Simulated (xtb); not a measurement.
# Energy and gradient calculation, with input and output: C₅H₄

System: C₅H₄, SMILES C#CC#CC.
Method: GFN2-xTB (xtb 6.7.1).

The geometry was optimised with GFN2-xTB.

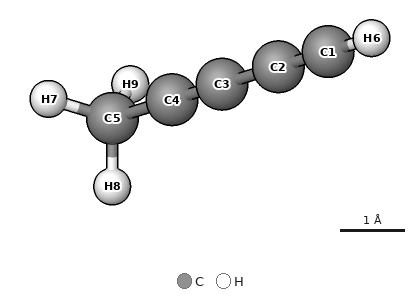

**Figure 1.** The structure (ball-and-stick view, seen at a tilt; atoms are numbered from 1 in the order of the input).

## Key numbers

```json
{"quantity": "outcome", "value": "converged"}
{"quantity": "electrons treated", "value": "24"}
{"quantity": "total energy", "value": "−12.605399 hartree"}
{"quantity": "dispersion energy", "value": "−0.003970 hartree"}
{"quantity": "basis functions", "value": "24"}
{"quantity": "largest force", "value": "0.021 eV/Å"}
{"quantity": "HOMO", "value": "−10.43 eV"}
{"quantity": "LUMO", "value": "−5.64 eV"}
{"quantity": "dipole moment", "value": "1.17 D"}
{"quantity": "hardware", "value": "1 thread of Arm Neoverse V2, 24 GiB of memory available, shared host"}
{"quantity": "peak memory", "value": "0.076 GiB"}
```

## Input file (struc.tmol)
```
$coord
     -3.383932571367      4.567071200734     -1.784997502799  c
     -2.086767867640      2.827691686584     -1.100519803198  c
     -0.624082052658      0.859258468867     -0.335124030941  c
      0.675425911464     -0.887396490863      0.340566442180  c
      2.222809251352     -2.978019399798      1.149501504349  c
     -4.509037711447      6.085201580214     -2.378409300454  h
      4.214580586708     -2.537769904544      0.856707338599  h
      1.747486439225     -4.667491246997      0.069258462468  h
      1.910739879132     -3.356040213768      3.151099415552  h
$end
```

## File detailed.inp
```
$chrg 0
$spin 0
$end
```

Run as:
```bash
xtb struc.tmol --input detailed.inp --json --grad | tee struc.out
```

## Log
```
* xtb version 6.7.1
   ID    Z sym.   atoms
    1    6 c      1-5
    2    1 h      6-9

           -------------------------------------------------
          |                Calculation Setup                |
           -------------------------------------------------

          program call               : xtb struc.tmol --input detailed.inp --json --grad
          coordinate file            : struc.tmol
          omp threads                :                     1

           -------------------------------------------------
          |                 G F N 2 - x T B                 |
           -------------------------------------------------

      * Hamiltonian:
        H0-scaling (s, p, d)           1.850000    2.230000    2.230000
        zeta-weighting                 0.500000
      * Dispersion:
        s8                             2.700000
        a1                             0.520000
        a2                             5.000000
        s9                             5.000000
      * Repulsion:
        kExp                           1.500000    1.000000
        rExp                           1.000000
      * Coulomb:
        alpha                          2.000000
        third order                    shell-resolved
        anisotropic                    true
        a3                             3.000000
        a5                             4.000000
        cn-shift                       1.200000
        cn-exp                         4.000000
        max-rad                        5.000000

          ...................................................
          :                      SETUP                      :
          :.................................................:
          :  # basis functions                  24          :
          :  # atomic orbitals                  24          :
          :  # shells                           14          :
          :  # electrons                        24          :
          :  max. iterations                   250          :
          :  Hamiltonian                  GFN2-xTB          :
          :  restarted?                      false          :
          :  GBSA solvation                  false          :
          :  PC potential                    false          :
          :  electronic temp.          300.0000000     K    :
          :  accuracy                    1.0000000          :
          :  -> integral cutoff          0.2500000E+02      :
          :  -> integral neglect         0.1000000E-07      :
          :  -> SCF convergence          0.1000000E-05 Eh   :
          :  -> wf. convergence          0.1000000E-03 e    :
          :  Broyden damping             0.4000000          :
          :  net charge                          0          :
          :  unpaired electrons                  0          :
          ...................................................

 iter      E             dE          RMSdq      gap      omega  full diag
   1    -12.9493967 -0.129494E+02  0.730E+00    4.88       0.0  T
   2    -12.9492917  0.104963E-03  0.445E+00    4.84       1.0  T
   3    -12.8464797  0.102812E+00  0.340E+00    4.93       1.0  T
   4    -12.9595065 -0.113027E+00  0.268E-01    4.79       1.0  T
   5    -12.9595094 -0.296150E-05  0.195E-01    4.79       1.0  T
   6    -12.9598255 -0.316010E-03  0.878E-02    4.79       1.0  T
   7    -12.9598575 -0.320862E-04  0.249E-02    4.80       1.3  T
   8    -12.9598586 -0.106871E-05  0.738E-03    4.79       4.5  T
   9    -12.9598588 -0.143276E-06  0.805E-04    4.79      41.4  T
  10    -12.9598588 -0.170111E-09  0.172E-04    4.79     194.0  T

   *** convergence criteria satisfied after 10 iterations ***

         #    Occupation            Energy/Eh            Energy/eV
      -------------------------------------------------------------
         1        2.0000           -0.6185623             -16.8319
       ...           ...                  ...                  ...
         6        2.0000           -0.4953375             -13.4788
         7        2.0000           -0.4953222             -13.4784
         8        2.0000           -0.4733315             -12.8800
         9        2.0000           -0.4458979             -12.1335
        10        2.0000           -0.4458957             -12.1334
        11        2.0000           -0.3834147             -10.4332
        12        2.0000           -0.3834106             -10.4331 (HOMO)
        13                         -0.2072022              -5.6383 (LUMO)
        14                         -0.2071965              -5.6381
        15                         -0.0511161              -1.3909
        16                         -0.0511094              -1.3908
        17                          0.0419737               1.1422
       ...                                ...                  ...
        24                          1.6613931              45.2088
      -------------------------------------------------------------
                  HL-Gap            0.1762084 Eh            4.7949 eV
             Fermi-level           -0.2953064 Eh           -8.0357 eV

 SCC (total)                   0 d,  0 h,  0 min,  0.003 sec
 SCC setup                      ...        0 min,  0.000 sec (  1.854%)
 Dispersion                     ...        0 min,  0.000 sec (  1.403%)
 classical contributions        ...        0 min,  0.000 sec (  0.192%)
 integral evaluation            ...        0 min,  0.000 sec ( 12.704%)
 iterations                     ...        0 min,  0.001 sec ( 56.028%)
 molecular gradient             ...        0 min,  0.001 sec ( 24.726%)
 printout                       ...        0 min,  0.000 sec (  2.737%)

         :::::::::::::::::::::::::::::::::::::::::::::::::::::
         ::                     SUMMARY                     ::
         :::::::::::::::::::::::::::::::::::::::::::::::::::::
         :: total energy             -12.605399130944 Eh    ::
         :: gradient norm              0.000615639554 Eh/a0 ::
         :: HOMO-LUMO gap              4.794873326895 eV    ::
         ::.................................................::
         :: SCC energy               -12.959870913340 Eh    ::
         :: -> isotropic ES            0.002274208040 Eh    ::
         :: -> anisotropic ES          0.000574574195 Eh    ::
         :: -> anisotropic XC          0.017723602148 Eh    ::
         :: -> dispersion             -0.003969578343 Eh    ::
         :: repulsion energy           0.354471782396 Eh    ::
         :: add. restraining           0.000000000000 Eh    ::
         :: total charge               0.000000000000 e     ::
         :::::::::::::::::::::::::::::::::::::::::::::::::::::

           -------------------------------------------------
          |                Property Printout                |
           -------------------------------------------------

    * Orbital Energies and Occupations

         #    Occupation            Energy/Eh            Energy/eV
      -------------------------------------------------------------
         1        2.0000           -0.6185623             -16.8319
         2        2.0000           -0.6082943             -16.5525
         3        2.0000           -0.5963172             -16.2266
         4        2.0000           -0.5494705             -14.9519
         5        2.0000           -0.5008680             -13.6293
         6        2.0000           -0.4953375             -13.4788
         7        2.0000           -0.4953222             -13.4784
         8        2.0000           -0.4733315             -12.8800
         9        2.0000           -0.4458979             -12.1335
        10        2.0000           -0.4458957             -12.1334
        11        2.0000           -0.3834147             -10.4332
        12        2.0000           -0.3834106             -10.4331 (HOMO)
        13                         -0.2072022              -5.6383 (LUMO)
        14                         -0.2071965              -5.6381
        15                         -0.0511161              -1.3909
        16                         -0.0511094              -1.3908
        17                          0.0419737               1.1422
        18                          0.1603165               4.3624
        19                          0.1961672               5.3380
        20                          0.2279238               6.2021
        21                          0.2280079               6.2044
        22                          0.4363679              11.8742
        23                          1.2686218              34.5210
        24                          1.6613931              45.2088
      -------------------------------------------------------------
                  HL-Gap            0.1762084 Eh            4.7949 eV
             Fermi-level           -0.2953064 Eh           -8.0357 eV

     #   Z          covCN         q      C6AA      α(0)
     1   6          1.910    -0.098    33.805     9.390
     2   6          1.963     0.004    30.980     8.989
     3   6          1.963    -0.028    31.827     9.111
     4   6          1.962    -0.031    31.891     9.120
     5   6          3.753    -0.085    22.184     6.716
     6   1          0.928     0.071     2.079     2.254
     7   1          0.924     0.056     2.247     2.344
     8   1          0.924     0.056     2.247     2.344
     9   1          0.924     0.056     2.247     2.344

 Mol. C6AA /au·bohr⁶  :       1108.291375
 Mol. C8AA /au·bohr⁸  :      28140.850695
 Mol. α(0) /au        :         52.611524

Wiberg/Mayer (AO) data.
largest (>0.10) Wiberg bond orders for each atom

 ---------------------------------------------------------------------------
     #   Z sym  total        # sym  WBO       # sym  WBO       # sym  WBO
 ---------------------------------------------------------------------------
     1   6      3.957 --     2      2.740     6      0.974     4      0.233
     2   6      3.982 --     1      2.740     3      1.216
     3   6      3.982 --     4      2.651     2      1.216
     4   6      3.979 --     3      2.651     5      1.078     1      0.233
     5   6      3.997 --     4      1.078     7      0.961     9      0.961
                             8      0.961
     6   1      0.994 --     1      0.974
     7   1      0.991 --     5      0.961
     8   1      0.991 --     5      0.961
     9   1      0.991 --     5      0.961
 ---------------------------------------------------------------------------

Topologies differ in total number of bonds
Writing topology from bond orders to xtbtopo.mol

molecular dipole:
                 x           y           z       tot (Debye)
 q only:        0.254      -0.342       0.132
   full:        0.263      -0.354       0.137       1.174
molecular quadrupole (traceless):
                xx          xy          yy          xz          yz          zz
 q only:       -0.037      -1.895       1.100       0.735      -0.987      -1.064
  q+dip:       -0.133      -6.510       3.780       2.534      -3.407      -3.647
   full:       -0.078      -3.786       2.201       1.472      -1.980      -2.123

           -------------------------------------------------
          | TOTAL ENERGY              -12.605399130944 Eh   |
          | GRADIENT NORM               0.000615639554 Eh/α |
          | HOMO-LUMO GAP               4.794873326895 eV   |
           -------------------------------------------------

------------------------------------------------------------------------
------------------------------------------------------------------------
 total:
 *  cpu-time:     0 d,  0 h,  0 min,  0.009 sec
 * ratio c/w:     1.000 speedup
 SCF:
 *  cpu-time:     0 d,  0 h,  0 min,  0.003 sec
 * ratio c/w:     0.999 speedup
```

## Standard error
```
normal termination of xtb
```

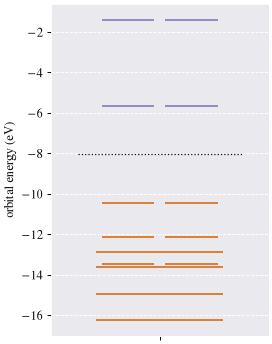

**Figure 2.** Orbital energies near the frontier; the dotted line parts filled from empty levels, and levels within 0.02 eV of each other stand side by side. Highest filled −10.43 eV, lowest empty −5.64 eV, 4.79 eV apart.

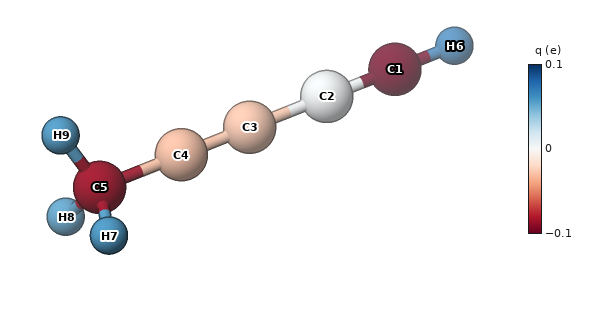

**Figure 3.** Mulliken charges, as the colour of each atom (ball-and-stick view, seen at a tilt; atoms are numbered from 1 in the order of the input). By element: C −0.10 to 0.00 and H +0.06 to +0.07 e.
